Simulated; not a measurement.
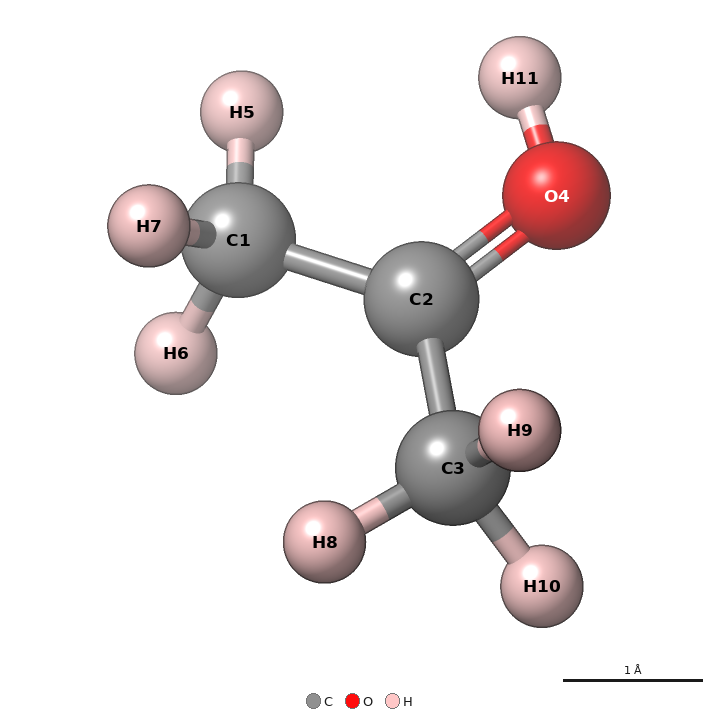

Figure made from data computed with an electronic-structure code.

Orthographic view. Distant atoms are faded towards the background colour. Charge +1, singlet. Geometry: moved along internal coordinates away from the minimum.

Write a Z-matrix (Å, degrees) in the order of the atom numbers, with these reference atoms: 2 to 1; 3 to 2, 1; 4 to 2, 1, 3; 5 to 1, 2, 4; 6 to 1, 5, 2; 7 to 1, 5, 6; 8 to 3, 2, 4; 9 to 3, 8, 2; 10 to 3, 8, 9; 11 to 4, 2, 1.

```
C  
C    1   1.456
C    2   1.469   1   123.1
O    2   1.272   1   116.2   3  -179.9
H    1   1.087   2   112.8   4     0.0
H    1   1.098   5   111.1   2  -121.8
H    1   1.098   5   111.1   6  -116.4
H    3   1.087   2   112.0   4  -179.6
H    3   1.097   8   109.4   2   121.4
H    3   1.097   8    99.1   9   101.7
H    4   0.975   2   114.4   1     9.2
```

Run time: the PBE-D4/def2-TZVPP run behind this (11 atoms in its input) took 1.4 s on 4 threads (processor not recorded). The program was a development build.
